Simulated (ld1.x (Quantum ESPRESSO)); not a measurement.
# Pseudopotential generation for Mn

System: manganese (Mn, Z = 25), core [Ar], reference valence 3d5 4s1 4p1, valence charge 7.
Method: TM potential, Wu–Cohen, scalar-relativistic, made with ld1.x (Quantum ESPRESSO) 7.5.

Input:
```
 &input
   title='Mn', zed=25., rel=1, dft='WC', iswitch=3,
   config='[Ar] 3d5 4s1 4p1',
   nld=3, rlderiv=3.20, eminld=-3.0, emaxld=5.0, deld=0.02
 /
 &inputp
   pseudotype=2, tm=.true., lloc=0,
   nlcc=.true., rcore=1.45,
   file_pseudopw='Mn.UPF', file_wfcaegen='ae.wfc', file_wfcncgen='nc.wfc', file_beta='beta', file_chi='chi'
 /
3
4P  2  1   1.00   0.00  2.95  2.95  0.0
3D  3  2   5.00   0.00  1.60  1.60  0.0
4S  1  0   1.00   0.00  2.05  2.05  0.0
 &test
   configts(1)='3d5 4s1 4p1'
 /
```

Hardware: 1 CPU thread, shared host.

Command:
```bash
ld1.x < Mn.in > Mn.out
```

The program's output:
```
     Program LD1 v.7.5
     --------------------------- All-electron run ----------------------------

     Mn
     scalar relativistic calculation

     atomic number is 25.00
     dft =WC   lsd =0 sic =0 latt =0  beta=0.20 tr2=1.0E-14
     Exchange-correlation= WC
                           (   1   4  11   4   0   0   0)
     mesh =1187 r(mesh) = 100.09544 a.u. xmin = -7.00 dx = 0.01250
     1 Ry =  13.60569312 eV, c = 137.03599908

     n l     nl                  e(Ry)          e(Ha)          e(eV)
     1 0     1S 1( 2.00)      -472.5292      -236.2646     -6429.0873
     2 0     2S 1( 2.00)       -54.7611       -27.3806      -745.0629
     2 1     2P 1( 6.00)       -46.4321       -23.2161      -631.7412
     3 0     3S 1( 2.00)        -6.4158        -3.2079       -87.2915
     3 1     3P 1( 6.00)        -4.1257        -2.0628       -56.1328
     3 2     3D 1( 5.00)        -0.6135        -0.3067        -8.3470
     4 0     4S 1( 1.00)        -0.4494        -0.2247        -6.1150
     4 1     4P 1( 1.00)        -0.1544        -0.0772        -2.1006

     final scf error:  9.2E-15 reached in  24 iterations

     Etot =   -2315.509340 Ry,   -1157.754670 Ha,  -31504.109501 eV

     Ekin =    2341.043781 Ry,    1170.521890 Ha,   31851.523265 eV
     Encl =   -5526.020770 Ry,   -2763.010385 Ha,  -75185.342788 eV
     Eh   =     972.404864 Ry,     486.202432 Ha,   13230.242169 eV
     Exc  =    -102.937214 Ry,     -51.468607 Ha,   -1400.532147 eV

     normalization and overlap integrals

     s(1S/1S) =  1.000000  <r> =   0.0609  <r2> =    0.0050  r(max) =   0.0400
     s(2S/2S) =  1.000000  <r> =   0.2796  <r2> =    0.0924  r(max) =   0.2331
     s(2P/2P) =  1.000000  <r> =   0.2472  <r2> =    0.0751  r(max) =   0.1885
     s(3S/3S) =  1.000000  <r> =   0.8521  <r2> =    0.8385  r(max) =   0.7361
     s(3P/3P) =  1.000000  <r> =   0.9044  <r2> =    0.9654  r(max) =   0.7547
     s(3D/3D) =  1.000000  <r> =   1.2053  <r2> =    1.9487  r(max) =   0.7642
     s(4S/4S) =  1.000000  <r> =   3.0031  <r2> =   10.4356  r(max) =   2.4747
     s(4P/4P) =  1.000000  <r> =   4.1802  <r2> =   20.7641  r(max) =   3.2580

     ------------------------ End of All-electron run ------------------------

     --------------------- Generating NC pseudopotential ---------------------

      Generating local pot.: lloc=0, matching radius rcloc =   2.0500

      Computing core charge for nlcc:

       r > 1.46 : true rho core
       r < 1.46 : rho core = a sin(br)/r    a=   3.22  b=   1.84

      Integrated core pseudo-charge :   3.29

      Wfc   4P  rcut= 2.948  Using Troullier-Martins method

      Wfc   3D  rcut= 1.618  Using Troullier-Martins method

     ------------------- End of pseudopotential generation -------------------

     --------------------------- All-electron run ----------------------------

     Mn
     scalar relativistic calculation

     atomic number is 25.00
     dft =WC   lsd =0 sic =0 latt =0  beta=0.20 tr2=1.0E-14
     Exchange-correlation= WC
                           (   1   4  11   4   0   0   0)
     mesh =1187 r(mesh) = 100.09544 a.u. xmin = -7.00 dx = 0.01250
     1 Ry =  13.60569312 eV, c = 137.03599908

     n l     nl                  e(Ry)          e(Ha)          e(eV)
     1 0     1S 1( 2.00)      -472.5292      -236.2646     -6429.0873
     2 0     2S 1( 2.00)       -54.7611       -27.3806      -745.0629
     2 1     2P 1( 6.00)       -46.4321       -23.2161      -631.7412
     3 0     3S 1( 2.00)        -6.4158        -3.2079       -87.2915
     3 1     3P 1( 6.00)        -4.1257        -2.0628       -56.1328
     3 2     3D 1( 5.00)        -0.6135        -0.3067        -8.3470
     4 0     4S 1( 1.00)        -0.4494        -0.2247        -6.1150
     4 1     4P 1( 1.00)        -0.1544        -0.0772        -2.1006

     final scf error:  9.2E-15 reached in  24 iterations

     Etot =   -2315.509340 Ry,   -1157.754670 Ha,  -31504.109501 eV

     Ekin =    2341.043781 Ry,    1170.521890 Ha,   31851.523265 eV
     Encl =   -5526.020770 Ry,   -2763.010385 Ha,  -75185.342788 eV
     Eh   =     972.404864 Ry,     486.202432 Ha,   13230.242169 eV
     Exc  =    -102.937214 Ry,     -51.468607 Ha,   -1400.532147 eV

     normalization and overlap integrals

     s(1S/1S) =  1.000000  <r> =   0.0609  <r2> =    0.0050  r(max) =   0.0400
     s(2S/2S) =  1.000000  <r> =   0.2796  <r2> =    0.0924  r(max) =   0.2331
     s(2P/2P) =  1.000000  <r> =   0.2472  <r2> =    0.0751  r(max) =   0.1885
     s(3S/3S) =  1.000000  <r> =   0.8521  <r2> =    0.8385  r(max) =   0.7361
     s(3P/3P) =  1.000000  <r> =   0.9044  <r2> =    0.9654  r(max) =   0.7547
     s(3D/3D) =  1.000000  <r> =   1.2053  <r2> =    1.9487  r(max) =   0.7642
     s(4S/4S) =  1.000000  <r> =   3.0031  <r2> =   10.4356  r(max) =   2.4747
     s(4P/4P) =  1.000000  <r> =   4.1802  <r2> =   20.7641  r(max) =   3.2580

     ------------------------ End of All-electron run ------------------------

     Computing logarithmic derivative in   3.19758

 %%%%%%%%%%%%%%%%%%%%%%%%%%%%%%%%%%%%%%%%%%%%%%%%%%%%%%%%%%%%%%%%%%%%%%%%%%%%%%
     Error in routine run_pseudo (1):
     Errors in PS-KS equation
 %%%%%%%%%%%%%%%%%%%%%%%%%%%%%%%%%%%%%%%%%%%%%%%%%%%%%%%%%%%%%%%%%%%%%%%%%%%%%%

     stopping ...
```

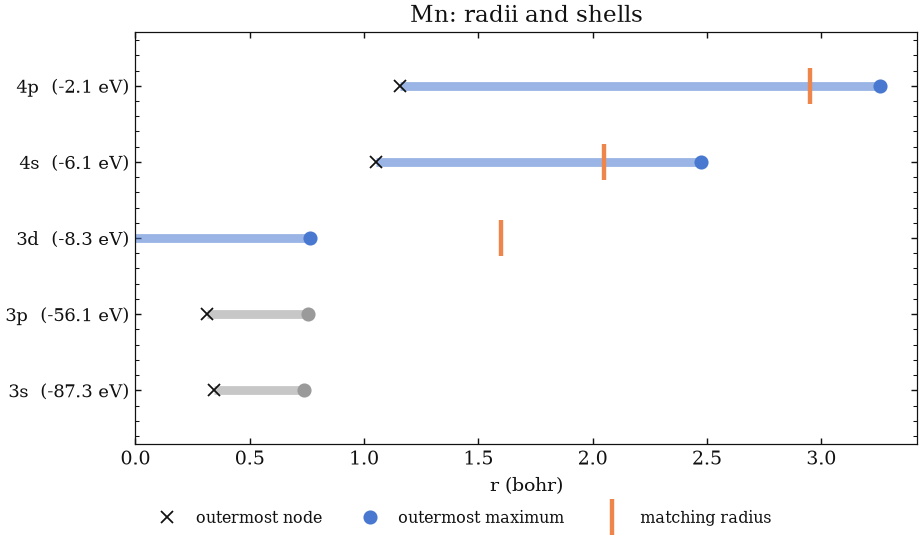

Figure 1. Outer shells of the all-electron reference atom: each bar runs from the outermost node (or the nucleus) to the outermost maximum of u(r); the tick is the radius chosen for the pseudo-wave. Shells without a tick have no pseudo-wave of their own. Levels, nodes and maxima are from ld1.x, scalar-relativistic.

- Radii against the shells: 3d: 1.60 bohr, outside the maximum; 4s: 2.05 bohr, between node and maximum; 4p: 2.95 bohr, between node and maximum.

Outcome:

- outcome: ended with an error

Diagnosis:

The generator stopped with the message “run_pseudo: Errors in PS-KS equation”. In words: the pseudo-atom solver did not find the valence states with the expected number of nodes, which is the usual sign of a ghost state.

Run time: the run behind this lasted 0.41 s of wall time on one thread (processor not recorded).
